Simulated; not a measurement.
Molecular dynamics of C2H5FOSi (part 1 of 3)

System: C2H5FOSi.
Method: UHF/STO-3G.

It belongs to a series of runs on one base structure; here: dynamics from the last frame of an earlier run.

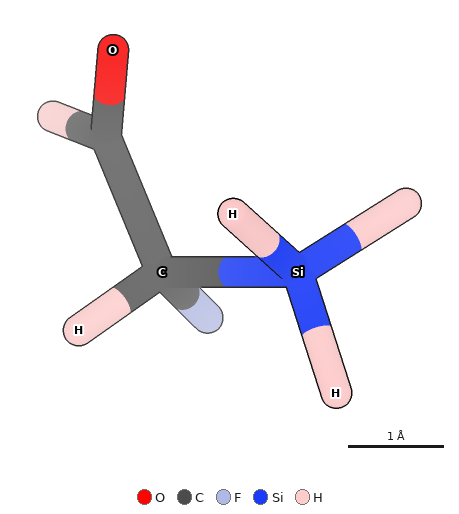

*The structure as given in the input (stick view, seen at a tilt).*

Bond lengths as drawn: C–C 1.55 Å, C–F 1.36 Å, C–H 1.08 to 1.14 Å, C–O 1.31 Å, C–Si 1.95 Å and H–Si 1.41 to 1.43 Å.

**Input**
```yaml
crystal:
  periodic: [false, false, false]
  atoms:
    - { symbol: O, position_ang: [-1.294425, 1.61175, 0.511426] }
    - { symbol: C, position_ang: [-0.585037, 0.783731, 1.242588] }
    - { symbol: C, position_ang: [0.46785, -0.146037, 0.582369] }
    - { symbol: F, position_ang: [0.511135, -1.319837, 1.263434] }
    - { symbol: Si, position_ang: [0.062831, -0.519155, -1.284579] }
    - { symbol: H, position_ang: [-0.683927, 0.822737, 2.319861] }
    - { symbol: H, position_ang: [1.449206, 0.435875, 0.633141] }
    - { symbol: H, position_ang: [-1.134084, -1.282892, -1.420234] }
    - { symbol: H, position_ang: [-0.025991, 0.815379, -1.790087] }
    - { symbol: H, position_ang: [1.09369, -1.150013, -2.007208] }
magnetization:
  spin_polarized: true
basis:
  gaussian: { orbitals: STO-3G }
hamiltonian:
  xc: hf
md:
  timestep: 0.5
  n_steps: 400
  ensemble: nvt_nose_hoover
  temperature: 3000.0
  initial_velocities: maxwell_boltzmann
  seed: 945744
  nose_hoover: { tau: 300.0, chain_length: 1 }
  temperature_schedule:
    - { n_steps: 100, end_temperature: 3000.0 }
    - { n_steps: 300, end_temperature: 6000.0 }
```

Run as:
```bash
dft run input.yaml --threads 1 --pin off --max-ram 2048MiB --backend cpu --events-out ev --progress --plain --runs-dir out
```

**Output**
```
Engine: dft, aarch64-unknown-linux-gnu
Functional definition: HF
  exchange = exact_x
  correlation = 0
497 factors; integrals over basis functions are off by at most 1.2e-5 eV
mean field evaluation 1: about -14555.2053 eV, gradient 3.0e1 eV
mean field evaluation 2: about -14555.3550 eV, gradient 3.0e1 eV
mean field evaluation 4: about -14561.9863 eV, gradient 2.4e0 eV
mean field evaluation 8: about -14562.0714 eV, gradient 4.1e-4 eV
mean field evaluation 16: about -14562.7178 eV, gradient 5.2e-2 eV
mean field evaluation 32: about -14562.7112 eV, gradient 3.5e-4 eV
mean field evaluation 64: about -14559.8663 eV, gradient 1.7e1 eV
mean field -14562.71123005 eV, -535.1697667442 hartree, gradient 1.8e-5 eV, S^2 0.567417; 3 other end points of the search recorded, 0 dependent functions left out
the calculation of the forces begins
reference -14562.71123005 eV, -535.1697667442 hartree; 24, 24 occupied and 10, 10 virtual orbitals, 497 factors
md step     0: t =     0.00 fs  T =  3000.0 K (target 3000.0 K)  F+E_penalty+E_count = -14562.71123005 eV  E_kin = 3.102240 eV  conserved = -14559.60899008 eV  (170 SCF iters)
these checks for a lower state are left out or cut short: starts, cluster_reference, orbital_swaps, neighbouring_geometries, increment
497 factors; integrals over basis functions are off by at most 1.2e-5 eV
mean field -14562.72148224 eV, -535.1701435051 hartree, gradient 1.8e-5 eV, S^2 0.565637; 0 other end points of the search recorded, 0 dependent functions left out
the calculation of the forces begins
reference -14562.72148224 eV, -535.1701435051 hartree; 24, 24 occupied and 10, 10 virtual orbitals, 497 factors
md step     1: t =     0.50 fs  T =  3010.9 K (target 3000.0 K)  F+E_penalty+E_count = -14562.72148224 eV  E_kin = 3.113486 eV  conserved = -14559.60799629 eV  (35 SCF iters)
[... from here on the SCF iterations and repeated set-up lines of each step are left out, up to the last step ...]
md step     2: t =     1.00 fs  T =  2962.6 K (target 3000.0 K)  F+E_penalty+E_count = -14562.67013150 eV  E_kin = 3.063517 eV  conserved = -14559.60661489 eV  (36 SCF iters)
md step     3: t =     1.50 fs  T =  2874.8 K (target 3000.0 K)  F+E_penalty+E_count = -14562.57832933 eV  E_kin = 2.972815 eV  conserved = -14559.60551424 eV  (36 SCF iters)
md step     4: t =     2.00 fs  T =  2764.6 K (target 3000.0 K)  F+E_penalty+E_count = -14562.46380194 eV  E_kin = 2.858852 eV  conserved = -14559.60495129 eV  (36 SCF iters)
md step     5: t =     2.50 fs  T =  2642.0 K (target 3000.0 K)  F+E_penalty+E_count = -14562.33681244 eV  E_kin = 2.732065 eV  conserved = -14559.60475032 eV  (36 SCF iters)
md step     6: t =     3.00 fs  T =  2512.1 K (target 3000.0 K)  F+E_penalty+E_count = -14562.20228841 eV  E_kin = 2.597695 eV  conserved = -14559.60459987 eV  (36 SCF iters)
md step     7: t =     3.50 fs  T =  2378.8 K (target 3000.0 K)  F+E_penalty+E_count = -14562.06415607 eV  E_kin = 2.459859 eV  conserved = -14559.60430931 eV  (37 SCF iters)
md step     8: t =     4.00 fs  T =  2247.8 K (target 3000.0 K)  F+E_penalty+E_count = -14561.92820586 eV  E_kin = 2.324377 eV  conserved = -14559.60384993 eV  (38 SCF iters)
md step     9: t =     4.50 fs  T =  2126.9 K (target 3000.0 K)  F+E_penalty+E_count = -14561.80263959 eV  E_kin = 2.199387 eV  conserved = -14559.60328501 eV  (39 SCF iters)
md step    10: t =     5.00 fs  T =  2025.5 K (target 3000.0 K)  F+E_penalty+E_count = -14561.69716637 eV  E_kin = 2.094496 eV  conserved = -14559.60271586 eV  (40 SCF iters)
md step    11: t =     5.50 fs  T =  1952.6 K (target 3000.0 K)  F+E_penalty+E_count = -14561.62138118 eV  E_kin = 2.019156 eV  conserved = -14559.60228766 eV  (40 SCF iters)
md step    12: t =     6.00 fs  T =  1915.0 K (target 3000.0 K)  F+E_penalty+E_count = -14561.58242439 eV  E_kin = 1.980290 eV  conserved = -14559.60221706 eV  (41 SCF iters)
md step    13: t =     6.50 fs  T =  1914.0 K (target 3000.0 K)  F+E_penalty+E_count = -14561.58180278 eV  E_kin = 1.979262 eV  conserved = -14559.60264806 eV  (41 SCF iters)
md step    14: t =     7.00 fs  T =  1943.2 K (target 3000.0 K)  F+E_penalty+E_count = -14561.61285406 eV  E_kin = 2.009403 eV  conserved = -14559.60358699 eV  (41 SCF iters)
md step    15: t =     7.50 fs  T =  1988.8 K (target 3000.0 K)  F+E_penalty+E_count = -14561.66106324 eV  E_kin = 2.056544 eV  conserved = -14559.60468766 eV  (41 SCF iters)
md step    16: t =     8.00 fs  T =  2034.9 K (target 3000.0 K)  F+E_penalty+E_count = -14561.70939398 eV  E_kin = 2.104223 eV  conserved = -14559.60537748 eV  (40 SCF iters)
md step    17: t =     8.50 fs  T =  2071.2 K (target 3000.0 K)  F+E_penalty+E_count = -14561.74675268 eV  E_kin = 2.141744 eV  conserved = -14559.60525717 eV  (41 SCF iters)
md step    18: t =     9.00 fs  T =  2098.0 K (target 3000.0 K)  F+E_penalty+E_count = -14561.77374396 eV  E_kin = 2.169528 eV  conserved = -14559.60451069 eV  (41 SCF iters)
md step    19: t =     9.50 fs  T =  2124.0 K (target 3000.0 K)  F+E_penalty+E_count = -14561.79991241 eV  E_kin = 2.196353 eV  conserved = -14559.60390442 eV  (39 SCF iters)
md step    20: t =    10.00 fs  T =  2155.5 K (target 3000.0 K)  F+E_penalty+E_count = -14561.83274596 eV  E_kin = 2.228928 eV  conserved = -14559.60421767 eV  (38 SCF iters)
md step    21: t =    10.50 fs  T =  2187.1 K (target 3000.0 K)  F+E_penalty+E_count = -14561.86670118 eV  E_kin = 2.261632 eV  conserved = -14559.60552881 eV  (38 SCF iters)
md step    22: t =    11.00 fs  T =  2200.6 K (target 3000.0 K)  F+E_penalty+E_count = -14561.88218413 eV  E_kin = 2.275584 eV  conserved = -14559.60712311 eV  (39 SCF iters)
md step    23: t =    11.50 fs  T =  2174.5 K (target 3000.0 K)  F+E_penalty+E_count = -14561.85598685 eV  E_kin = 2.248577 eV  conserved = -14559.60799856 eV  (40 SCF iters)
md step    24: t =    12.00 fs  T =  2096.7 K (target 3000.0 K)  F+E_penalty+E_count = -14561.77519419 eV  E_kin = 2.168155 eV  conserved = -14559.60769699 eV  (40 SCF iters)
md step    25: t =    12.50 fs  T =  1971.4 K (target 3000.0 K)  F+E_penalty+E_count = -14561.64431014 eV  E_kin = 2.038637 eV  conserved = -14559.60639960 eV  (40 SCF iters)
md step    26: t =    13.00 fs  T =  1817.1 K (target 3000.0 K)  F+E_penalty+E_count = -14561.48290385 eV  E_kin = 1.879016 eV  conserved = -14559.60468113 eV  (41 SCF iters)
md step    27: t =    13.50 fs  T =  1658.4 K (target 3000.0 K)  F+E_penalty+E_count = -14561.31726210 eV  E_kin = 1.714962 eV  conserved = -14559.60315973 eV  (41 SCF iters)
md step    28: t =    14.00 fs  T =  1518.5 K (target 3000.0 K)  F+E_penalty+E_count = -14561.17141048 eV  E_kin = 1.570204 eV  conserved = -14559.60213030 eV  (41 SCF iters)
md step    29: t =    14.50 fs  T =  1413.0 K (target 3000.0 K)  F+E_penalty+E_count = -14561.06181115 eV  E_kin = 1.461129 eV  conserved = -14559.60166985 eV  (41 SCF iters)
md step    30: t =    15.00 fs  T =  1349.7 K (target 3000.0 K)  F+E_penalty+E_count = -14560.99625234 eV  E_kin = 1.395677 eV  conserved = -14559.60162679 eV  (41 SCF iters)
md step    31: t =    15.50 fs  T =  1329.9 K (target 3000.0 K)  F+E_penalty+E_count = -14560.97593380 eV  E_kin = 1.375220 eV  conserved = -14559.60183199 eV  (41 SCF iters)
md step    32: t =    16.00 fs  T =  1350.9 K (target 3000.0 K)  F+E_penalty+E_count = -14560.99794903 eV  E_kin = 1.396908 eV  conserved = -14559.60222949 eV  (41 SCF iters)
md step    33: t =    16.50 fs  T =  1406.8 K (target 3000.0 K)  F+E_penalty+E_count = -14561.05628471 eV  E_kin = 1.454702 eV  conserved = -14559.60284866 eV  (41 SCF iters)
md step    34: t =    17.00 fs  T =  1488.7 K (target 3000.0 K)  F+E_penalty+E_count = -14561.14173626 eV  E_kin = 1.539459 eV  conserved = -14559.60362785 eV  (40 SCF iters)
md step    35: t =    17.50 fs  T =  1586.2 K (target 3000.0 K)  F+E_penalty+E_count = -14561.24312733 eV  E_kin = 1.640275 eV  conserved = -14559.60429826 eV  (41 SCF iters)
md step    36: t =    18.00 fs  T =  1690.6 K (target 3000.0 K)  F+E_penalty+E_count = -14561.35124074 eV  E_kin = 1.748235 eV  conserved = -14559.60455773 eV  (40 SCF iters)
md step    37: t =    18.50 fs  T =  1798.8 K (target 3000.0 K)  F+E_penalty+E_count = -14561.46284185 eV  E_kin = 1.860067 eV  conserved = -14559.60444376 eV  (41 SCF iters)
md step    38: t =    19.00 fs  T =  1912.0 K (target 3000.0 K)  F+E_penalty+E_count = -14561.57980346 eV  E_kin = 1.977206 eV  conserved = -14559.60439487 eV  (40 SCF iters)
md step    39: t =    19.50 fs  T =  2030.9 K (target 3000.0 K)  F+E_penalty+E_count = -14561.70287348 eV  E_kin = 2.100062 eV  conserved = -14559.60475003 eV  (41 SCF iters)
md step    40: t =    20.00 fs  T =  2150.5 K (target 3000.0 K)  F+E_penalty+E_count = -14561.82699975 eV  E_kin = 2.223771 eV  conserved = -14559.60532050 eV  (40 SCF iters)
md step    41: t =    20.50 fs  T =  2263.2 K (target 3000.0 K)  F+E_penalty+E_count = -14561.94376992 eV  E_kin = 2.340338 eV  conserved = -14559.60568905 eV  (39 SCF iters)
md step    42: t =    21.00 fs  T =  2362.9 K (target 3000.0 K)  F+E_penalty+E_count = -14562.04681777 eV  E_kin = 2.443377 eV  conserved = -14559.60587459 eV  (39 SCF iters)
md step    43: t =    21.50 fs  T =  2445.5 K (target 3000.0 K)  F+E_penalty+E_count = -14562.13231839 eV  E_kin = 2.528796 eV  conserved = -14559.60614258 eV  (39 SCF iters)
md step    44: t =    22.00 fs  T =  2506.1 K (target 3000.0 K)  F+E_penalty+E_count = -14562.19537650 eV  E_kin = 2.591558 eV  conserved = -14559.60663318 eV  (40 SCF iters)
md step    45: t =    22.50 fs  T =  2537.6 K (target 3000.0 K)  F+E_penalty+E_count = -14562.22815281 eV  E_kin = 2.624034 eV  conserved = -14559.60713409 eV  (39 SCF iters)
md step    46: t =    23.00 fs  T =  2532.4 K (target 3000.0 K)  F+E_penalty+E_count = -14562.22281557 eV  E_kin = 2.618732 eV  conserved = -14559.60730210 eV  (38 SCF iters)
md step    47: t =    23.50 fs  T =  2488.1 K (target 3000.0 K)  F+E_penalty+E_count = -14562.17639815 eV  E_kin = 2.572856 eV  conserved = -14559.60696556 eV  (38 SCF iters)
md step    48: t =    24.00 fs  T =  2408.6 K (target 3000.0 K)  F+E_penalty+E_count = -14562.09332711 eV  E_kin = 2.490724 eV  conserved = -14559.60622768 eV  (38 SCF iters)
md step    49: t =    24.50 fs  T =  2303.9 K (target 3000.0 K)  F+E_penalty+E_count = -14561.98399690 eV  E_kin = 2.382437 eV  conserved = -14559.60538168 eV  (38 SCF iters)
md step    50: t =    25.00 fs  T =  2185.3 K (target 3000.0 K)  F+E_penalty+E_count = -14561.86052410 eV  E_kin = 2.259809 eV  conserved = -14559.60472686 eV  (40 SCF iters)
md step    51: t =    25.50 fs  T =  2061.7 K (target 3000.0 K)  F+E_penalty+E_count = -14561.73224200 eV  E_kin = 2.131951 eV  conserved = -14559.60448664 eV  (40 SCF iters)
md step    52: t =    26.00 fs  T =  1937.0 K (target 3000.0 K)  F+E_penalty+E_count = -14561.60317447 eV  E_kin = 2.003033 eV  conserved = -14559.60451263 eV  (40 SCF iters)
md step    53: t =    26.50 fs  T =  1812.4 K (target 3000.0 K)  F+E_penalty+E_count = -14561.47405294 eV  E_kin = 1.874153 eV  conserved = -14559.60444037 eV  (38 SCF iters)
md step    54: t =    27.00 fs  T =  1691.7 K (target 3000.0 K)  F+E_penalty+E_count = -14561.34840010 eV  E_kin = 1.749388 eV  conserved = -14559.60371490 eV  (37 SCF iters)
md step    55: t =    27.50 fs  T =  1588.5 K (target 3000.0 K)  F+E_penalty+E_count = -14561.23998437 eV  E_kin = 1.642626 eV  conserved = -14559.60221616 eV  (37 SCF iters)
md step    56: t =    28.00 fs  T =  1525.8 K (target 3000.0 K)  F+E_penalty+E_count = -14561.17348754 eV  E_kin = 1.577787 eV  conserved = -14559.60071061 eV  (37 SCF iters)
md step    57: t =    28.50 fs  T =  1524.7 K (target 3000.0 K)  F+E_penalty+E_count = -14561.17204018 eV  E_kin = 1.576621 eV  conserved = -14559.60058285 eV  (36 SCF iters)
md step    58: t =    29.00 fs  T =  1586.1 K (target 3000.0 K)  F+E_penalty+E_count = -14561.23726343 eV  E_kin = 1.640153 eV  conserved = -14559.60243458 eV  (40 SCF iters)
md step    59: t =    29.50 fs  T =  1683.9 K (target 3000.0 K)  F+E_penalty+E_count = -14561.34109727 eV  E_kin = 1.741306 eV  conserved = -14559.60528885 eV  (40 SCF iters)
md step    60: t =    30.00 fs  T =  1777.7 K (target 3000.0 K)  F+E_penalty+E_count = -14561.44009984 eV  E_kin = 1.838277 eV  conserved = -14559.60750805 eV  (39 SCF iters)
md step    61: t =    30.50 fs  T =  1834.9 K (target 3000.0 K)  F+E_penalty+E_count = -14561.49963867 eV  E_kin = 1.897402 eV  conserved = -14559.60812199 eV  (40 SCF iters)
md step    62: t =    31.00 fs  T =  1845.0 K (target 3000.0 K)  F+E_penalty+E_count = -14561.50898557 eV  E_kin = 1.907894 eV  conserved = -14559.60718498 eV  (40 SCF iters)
md step    63: t =    31.50 fs  T =  1820.5 K (target 3000.0 K)  F+E_penalty+E_count = -14561.48155480 eV  E_kin = 1.882567 eV  conserved = -14559.60529348 eV  (40 SCF iters)
md step    64: t =    32.00 fs  T =  1788.1 K (target 3000.0 K)  F+E_penalty+E_count = -14561.44582899 eV  E_kin = 1.849089 eV  conserved = -14559.60325750 eV  (40 SCF iters)
md step    65: t =    32.50 fs  T =  1777.0 K (target 3000.0 K)  F+E_penalty+E_count = -14561.43266167 eV  E_kin = 1.837522 eV  conserved = -14559.60187045 eV  (39 SCF iters)
md step    66: t =    33.00 fs  T =  1806.6 K (target 3000.0 K)  F+E_penalty+E_count = -14561.46288819 eV  E_kin = 1.868174 eV  conserved = -14559.60166427 eV  (38 SCF iters)
md step    67: t =    33.50 fs  T =  1879.6 K (target 3000.0 K)  F+E_penalty+E_count = -14561.53911087 eV  E_kin = 1.943616 eV  conserved = -14559.60267494 eV  (39 SCF iters)
md step    68: t =    34.00 fs  T =  1980.5 K (target 3000.0 K)  F+E_penalty+E_count = -14561.64501701 eV  E_kin = 2.047990 eV  conserved = -14559.60445109 eV  (38 SCF iters)
md step    69: t =    34.50 fs  T =  2082.4 K (target 3000.0 K)  F+E_penalty+E_count = -14561.75206760 eV  E_kin = 2.153407 eV  conserved = -14559.60634573 eV  (39 SCF iters)
md step    70: t =    35.00 fs  T =  2156.1 K (target 3000.0 K)  F+E_penalty+E_count = -14561.82943726 eV  E_kin = 2.229574 eV  conserved = -14559.60782471 eV  (37 SCF iters)
md step    71: t =    35.50 fs  T =  2178.2 K (target 3000.0 K)  F+E_penalty+E_count = -14561.85275708 eV  E_kin = 2.252467 eV  conserved = -14559.60853775 eV  (35 SCF iters)
md step    72: t =    36.00 fs  T =  2137.9 K (target 3000.0 K)  F+E_penalty+E_count = -14561.81037681 eV  E_kin = 2.210721 eV  conserved = -14559.60819210 eV  (39 SCF iters)
md step    73: t =    36.50 fs  T =  2041.2 K (target 3000.0 K)  F+E_penalty+E_count = -14561.70845902 eV  E_kin = 2.110745 eV  conserved = -14559.60653265 eV  (38 SCF iters)
md step    74: t =    37.00 fs  T =  1914.7 K (target 3000.0 K)  F+E_penalty+E_count = -14561.57453920 eV  E_kin = 1.979917 eV  conserved = -14559.60371177 eV  (38 SCF iters)
md step    75: t =    37.50 fs  T =  1801.0 K (target 3000.0 K)  F+E_penalty+E_count = -14561.45387136 eV  E_kin = 1.862395 eV  conserved = -14559.60082414 eV  (39 SCF iters)
md step    76: t =    38.00 fs  T =  1742.5 K (target 3000.0 K)  F+E_penalty+E_count = -14561.39182986 eV  E_kin = 1.801841 eV  conserved = -14559.59958805 eV  (39 SCF iters)
md step    77: t =    38.50 fs  T =  1757.5 K (target 3000.0 K)  F+E_penalty+E_count = -14561.40835618 eV  E_kin = 1.817393 eV  conserved = -14559.60081401 eV  (40 SCF iters)
md step    78: t =    39.00 fs  T =  1830.5 K (target 3000.0 K)  F+E_penalty+E_count = -14561.48618732 eV  E_kin = 1.892842 eV  conserved = -14559.60345819 eV  (39 SCF iters)
md step    79: t =    39.50 fs  T =  1924.7 K (target 3000.0 K)  F+E_penalty+E_count = -14561.58564046 eV  E_kin = 1.990302 eV  conserved = -14559.60572971 eV  (40 SCF iters)
md step    80: t =    40.00 fs  T =  2006.5 K (target 3000.0 K)  F+E_penalty+E_count = -14561.67092074 eV  E_kin = 2.074929 eV  conserved = -14559.60667900 eV  (40 SCF iters)
md step    81: t =    40.50 fs  T =  2059.7 K (target 3000.0 K)  F+E_penalty+E_count = -14561.72540194 eV  E_kin = 2.129939 eV  conserved = -14559.60646073 eV  (41 SCF iters)
md step    82: t =    41.00 fs  T =  2085.3 K (target 3000.0 K)  F+E_penalty+E_count = -14561.75070299 eV  E_kin = 2.156354 eV  conserved = -14559.60566605 eV  (41 SCF iters)
md step    83: t =    41.50 fs  T =  2093.9 K (target 3000.0 K)  F+E_penalty+E_count = -14561.75832965 eV  E_kin = 2.165211 eV  conserved = -14559.60476134 eV  (81 SCF iters)
md step    84: t =    42.00 fs  T =  2098.9 K (target 3000.0 K)  F+E_penalty+E_count = -14561.76238660 eV  E_kin = 2.170429 eV  conserved = -14559.60393107 eV  (41 SCF iters)
md step    85: t =    42.50 fs  T =  2113.2 K (target 3000.0 K)  F+E_penalty+E_count = -14561.77615281 eV  E_kin = 2.185268 eV  conserved = -14559.60319451 eV  (41 SCF iters)
md step    86: t =    43.00 fs  T =  2148.0 K (target 3000.0 K)  F+E_penalty+E_count = -14561.81114096 eV  E_kin = 2.221191 eV  conserved = -14559.60260256 eV  (41 SCF iters)
md step    87: t =    43.50 fs  T =  2211.1 K (target 3000.0 K)  F+E_penalty+E_count = -14561.87586210 eV  E_kin = 2.286487 eV  conserved = -14559.60238248 eV  (39 SCF iters)
md step    88: t =    44.00 fs  T =  2304.3 K (target 3000.0 K)  F+E_penalty+E_count = -14561.97231340 eV  E_kin = 2.382793 eV  conserved = -14559.60289842 eV  (40 SCF iters)
md step    89: t =    44.50 fs  T =  2417.9 K (target 3000.0 K)  F+E_penalty+E_count = -14562.09089318 eV  E_kin = 2.500279 eV  conserved = -14559.60438316 eV  (40 SCF iters)
md step    90: t =    45.00 fs  T =  2529.0 K (target 3000.0 K)  F+E_penalty+E_count = -14562.20764688 eV  E_kin = 2.615239 eV  conserved = -14559.60658932 eV  (40 SCF iters)
md step    91: t =    45.50 fs  T =  2605.8 K (target 3000.0 K)  F+E_penalty+E_count = -14562.28870702 eV  E_kin = 2.694634 eV  conserved = -14559.60868466 eV  (40 SCF iters)
md step    92: t =    46.00 fs  T =  2619.6 K (target 3000.0 K)  F+E_penalty+E_count = -14562.30331130 eV  E_kin = 2.708887 eV  conserved = -14559.60947651 eV  (40 SCF iters)
md step    93: t =    46.50 fs  T =  2560.8 K (target 3000.0 K)  F+E_penalty+E_count = -14562.24085804 eV  E_kin = 2.648091 eV  conserved = -14559.60825667 eV  (40 SCF iters)
md step    94: t =    47.00 fs  T =  2447.9 K (target 3000.0 K)  F+E_penalty+E_count = -14562.12085269 eV  E_kin = 2.531279 eV  conserved = -14559.60548871 eV  (40 SCF iters)
md step    95: t =    47.50 fs  T =  2319.7 K (target 3000.0 K)  F+E_penalty+E_count = -14561.98529977 eV  E_kin = 2.398789 eV  conserved = -14559.60283398 eV  (40 SCF iters)
md step    96: t =    48.00 fs  T =  2213.7 K (target 3000.0 K)  F+E_penalty+E_count = -14561.87432646 eV  E_kin = 2.289157 eV  conserved = -14559.60188306 eV  (39 SCF iters)
md step    97: t =    48.50 fs  T =  2144.7 K (target 3000.0 K)  F+E_penalty+E_count = -14561.80340500 eV  E_kin = 2.217820 eV  conserved = -14559.60267806 eV  (39 SCF iters)
md step    98: t =    49.00 fs  T =  2103.5 K (target 3000.0 K)  F+E_penalty+E_count = -14561.76178812 eV  E_kin = 2.175206 eV  conserved = -14559.60404710 eV  (40 SCF iters)
md step    99: t =    49.50 fs  T =  2071.5 K (target 3000.0 K)  F+E_penalty+E_count = -14561.72916451 eV  E_kin = 2.142126 eV  conserved = -14559.60487378 eV  (39 SCF iters)
md step   100: t =    50.00 fs  T =  2036.4 K (target 3000.0 K)  F+E_penalty+E_count = -14561.69241642 eV  E_kin = 2.105784 eV  conserved = -14559.60483525 eV  (39 SCF iters)
```

Cost: the run behind this (10 atoms in its input) took 8.4 min of wall time on one thread of Arm Neoverse N1. The host was shared, so the time is rough. The program was a development build.
